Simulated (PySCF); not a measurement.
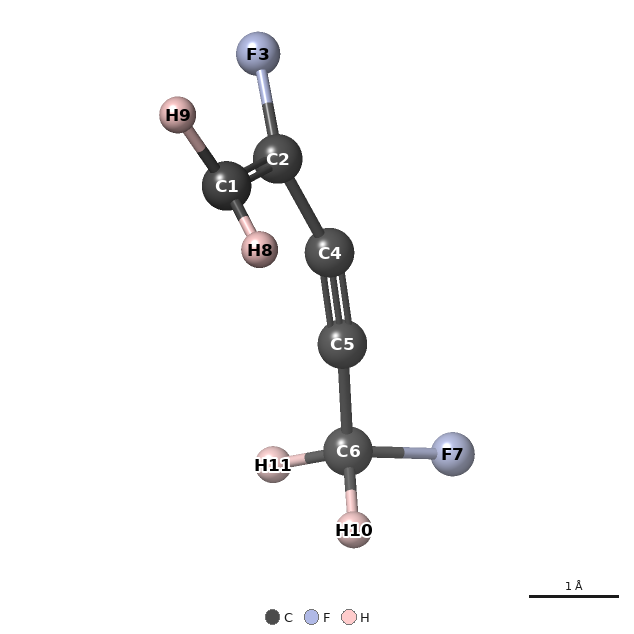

Geometry: a frame of a GFN2-xTB molecular-dynamics simulation, not a minimum.

Which atoms are bonded, and how long are the bonds?

```tsv
bond	length (Å)	order
C1–C2	1.350	double
C1–H8	1.011	single
C1–H9	1.153	single
C2–F3	1.382	single
C2–C4	1.406	single
C4–C5	1.199	triple
C5–C6	1.468	single
C6–F7	1.389	single
C6–H10	1.110	single
C6–H11	1.095	single
```

Timing: the PBE0/pcSseg-1 NMR shielding run behind this (11 atoms in its input) took 25 s of wall time on one thread (processor not recorded).
